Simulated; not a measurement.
**Two runs on C4H6N2**

System: C4H6N2, SMILES Cc1ncc[nH]1.
Method of run 1: RKS LDA/def2-SVP.

Text and figures count atoms from 1; the logs count them from 0 in places.

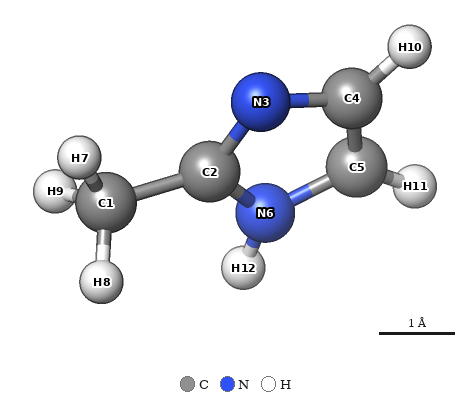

Fig. 1: The starting structure (ball-and-stick view, seen at a tilt; atoms are numbered from 1 in the order of the input).

### Input file, run 1
```yaml
crystal:
  periodic: [false, false, false]
  atoms:
    - { symbol: C, position_ang: [2.12682002, -0.10464795, 0.30674217] }
    - { symbol: C, position_ang: [0.64778262, 0.00298168, 0.12672277] }
    - { symbol: "N", position_ang: [-0.15647277, 0.83970289, 0.7708615] }
    - { symbol: C, position_ang: [-1.42293435, 0.5921692, 0.29175226] }
    - { symbol: C, position_ang: [-1.3976645, -0.41214581, -0.66162326] }
    - { symbol: "N", position_ang: [-0.06728787, -0.77709087, -0.7548044] }
    - { symbol: H, position_ang: [2.43248636, 0.62948402, 1.07328215] }
    - { symbol: H, position_ang: [2.68218756, 0.11745369, -0.62920728] }
    - { symbol: H, position_ang: [2.43707236, -1.11490745, 0.6485] }
    - { symbol: H, position_ang: [-2.29621001, 1.14854923, 0.65531942] }
    - { symbol: H, position_ang: [-2.17826971, -0.88750651, -1.2646184] }
    - { symbol: H, position_ang: [0.31192029, -1.49807212, -1.36913693] }
basis:
  gaussian: { orbitals: def2-SVP }
hamiltonian:
  xc: lda
relax:
  f_tol: 0.002
  max_steps: 150
```

Command:
```bash
dft run input.yaml --threads 4 --pin off --max-ram 10240MiB --backend cpu --events-out ev --progress --plain --runs-dir out
```

Hardware: 4 threads of Intel Xeon @ 2.50GHz (Skylake/Cascade Lake), 189 GiB of memory available, shared host.

### Output, shortened to warnings, some set-up lines, iterations and results (run 1)
```
[...]
mean field evaluation 1: about -7145.8827 eV, gradient 6.8e1 eV
mean field evaluation 2: about -7127.5986 eV, gradient 1.1e2 eV
mean field evaluation 4: about -7157.3335 eV, gradient 9.7e0 eV
mean field evaluation 8: about -7157.5365 eV, gradient 1.4e-1 eV
mean field evaluation 16: about -7157.4641 eV, gradient 2.6e-4 eV
relax step   1: F+E_penalty+E_count = -7157.46411466 eV  Δ(F+E_penalty+E_count) = +0.000e0 eV  max|allowed force component| = 6.743e-1 eV/Å  Δτ_max = 0.0000 Å  (33 SCF iters, …
relax step   2: F+E_penalty+E_count = -7157.48480476 eV  Δ(F+E_penalty+E_count) = -2.069e-2 eV  max|allowed force component| = 2.435e-1 eV/Å  Δτ_max = 0.0170 Å  (33 SCF …
mean field evaluation 32: about -7157.4873 eV, gradient 3.8e-1 eV
relax step   3: F+E_penalty+E_count = -7157.48754702 eV  Δ(F+E_penalty+E_count) = -2.742e-3 eV  max|allowed force component| = 5.238e-2 eV/Å  Δτ_max = 0.0069 Å  (34 SCF …
relax step   4: F+E_penalty+E_count = -7157.48761789 eV  Δ(F+E_penalty+E_count) = -7.086e-5 eV  max|allowed force component| = 2.166e-2 eV/Å  Δτ_max = 0.0013 Å  (35 SCF …
relax step   5: F+E_penalty+E_count = -7157.48763278 eV  Δ(F+E_penalty+E_count) = -1.490e-5 eV  max|allowed force component| = 5.277e-3 eV/Å  Δτ_max = 0.0012 Å  (34 SCF …
relax step   6: F+E_penalty+E_count = -7157.48763613 eV  Δ(F+E_penalty+E_count) = -3.345e-6 eV  max|allowed force component| = 2.227e-3 eV/Å  Δτ_max = 0.0008 Å  (33 SCF …
mean field evaluation 64: about -7157.4876 eV, gradient 6.7e-6 eV
relax step   7: F+E_penalty+E_count = -7157.48763700 eV  Δ(F+E_penalty+E_count) = -8.683e-7 eV  max|allowed force component| = 7.948e-4 eV/Å  Δτ_max = 0.0008 Å  (34 SCF …
1324 factors; their error is unknown
mean field -7157.48763700 eV, -263.0328191403 hartree, gradient 6.7e-6 eV, S^2 0.000000; 1 other end points of the search recorded, 0 dependent functions left out
the calculation of the forces begins
reference -7157.48766772 eV, -263.0328202693 hartree; 22, 22 occupied and 92, 92 virtual orbitals, 1324 factors
Total energy: -7157.48766772 eV, -263.0328202693 hartree
Atom 0 at     2.110155    -0.106577     0.301867 Å, force     0.000030    -0.000077    -0.000084 eV/Å
Atom 1 at     0.647016    -0.000310     0.123359 Å, force     0.000246    -0.000272    -0.000148 eV/Å
Atom 2 at    -0.152207     0.829091     0.762291 Å, force     0.000053    -0.000352    -0.000308 eV/Å
Atom 3 at    -1.407097     0.588803     0.292302 Å, force    -0.000624     0.000110    -0.000288 eV/Å
Atom 4 at    -1.382725    -0.409965    -0.656855 Å, force    -0.000457     0.000327     0.000385 eV/Å
Atom 5 at    -0.065327    -0.771141    -0.749292 Å, force     0.000795     0.000181     0.000230 eV/Å
Atom 6 at     2.408989     0.633150     1.069725 Å, force    -0.000116     0.000074    -0.000004 eV/Å
Atom 7 at     2.671527     0.117765    -0.632289 Å, force     0.000004    -0.000101    -0.000006 eV/Å
Atom 8 at     2.425468    -1.115002     0.650751 Å, force     0.000052     0.000064     0.000056 eV/Å
Atom 9 at    -2.283667     1.146044     0.656449 Å, force    -0.000085    -0.000001     0.000218 eV/Å
Atom 10 at    -2.169513    -0.882806    -1.259009 Å, force     0.000024     0.000118    -0.000037 eV/Å
Atom 11 at     0.316812    -1.493080    -1.365508 Å, force     0.000077    -0.000069    -0.000014 eV/Å
Dipole moment:     0.170525    -0.552784    -0.495369 e Å
```

For run 2 the input was changed thus:
```diff
-  xc: lda
+  xc: pbe
+  dispersion: d4
```

Predict how the results change.

The total energies belong to different models, so their difference says nothing on which is more stable or more accurate. The functional changes from LDA to PBE.

### Output, shortened to warnings, some set-up lines, iterations and results (run 2)
```
[...]
mean field evaluation 1: about -7201.0377 eV, gradient 6.5e1 eV
mean field evaluation 2: about -7183.7663 eV, gradient 1.0e2 eV
mean field evaluation 4: about -7211.5456 eV, gradient 9.2e0 eV
mean field evaluation 8: about -7211.7267 eV, gradient 1.3e-1 eV
mean field evaluation 16: about -7211.6504 eV, gradient 2.7e-4 eV
relax step   1: F+E_penalty+E_count = -7211.90970105 eV  Δ(F+E_penalty+E_count) = +0.000e0 eV  max|allowed force component| = 1.029e-2 eV/Å  Δτ_max = 0.0000 Å  (31 SCF iters, …
relax step   2: F+E_penalty+E_count = -7211.90970882 eV  Δ(F+E_penalty+E_count) = -7.772e-6 eV  max|allowed force component| = 4.165e-3 eV/Å  Δτ_max = 0.0011 Å  (35 SCF …
mean field evaluation 32: about -7211.6504 eV, gradient 2.3e-4 eV
relax step   3: F+E_penalty+E_count = -7211.90970974 eV  Δ(F+E_penalty+E_count) = -9.201e-7 eV  max|allowed force component| = 1.385e-3 eV/Å  Δτ_max = 0.0005 Å  (35 SCF …
1324 factors; their error is unknown
mean field -7211.65039480 eV, -265.0232637766 hartree, gradient 7.4e-6 eV, S^2 0.000000; 1 other end points of the search recorded, 0 dependent functions left out
the calculation of the forces begins
reference -7211.65042789 eV, -265.0232649928 hartree; 22, 22 occupied and 92, 92 virtual orbitals, 1324 factors
Total energy: -7211.90974284 eV, -265.0327946413 hartree
Atom 0 at     2.126601    -0.104537     0.306862 Å, force    -0.000342    -0.000313    -0.000311 eV/Å
Atom 1 at     0.647699     0.003099     0.126822 Å, force     0.000536     0.000894     0.001385 eV/Å
Atom 2 at    -0.156640     0.839667     0.770962 Å, force    -0.000128     0.000416    -0.000960 eV/Å
Atom 3 at    -1.423013     0.592076     0.291718 Å, force    -0.000289    -0.000779     0.000721 eV/Å
Atom 4 at    -1.397644    -0.412270    -0.661660 Å, force     0.000404     0.000435    -0.000524 eV/Å
Atom 5 at    -0.067290    -0.777071    -0.754756 Å, force    -0.000603    -0.000584    -0.000122 eV/Å
Atom 6 at     2.434061     0.629491     1.073127 Å, force    -0.000104    -0.000137    -0.000248 eV/Å
Atom 7 at     2.681612     0.117324    -0.629418 Å, force     0.000058    -0.000219     0.000018 eV/Å
Atom 8 at     2.436347    -1.114901     0.648932 Å, force     0.000123     0.000018     0.000014 eV/Å
Atom 9 at    -2.296306     1.148450     0.655269 Å, force     0.000046    -0.000008     0.000058 eV/Å
Atom 10 at    -2.178173    -0.887655    -1.264727 Å, force    -0.000040     0.000070    -0.000032 eV/Å
Atom 11 at     0.312176    -1.497703    -1.369342 Å, force     0.000340     0.000206     0.000001 eV/Å
Dipole moment:     0.165614    -0.541552    -0.485176 e Å
```

### The two runs side by side

```csv
quantity,run 1,run 2
outcome,converged,converged
total energy (hartree),−263.032820,−265.032795
largest force (eV/Å),0.001,0.002
basis functions,114,114
wall time (shared host),12 s,8.4 s
```
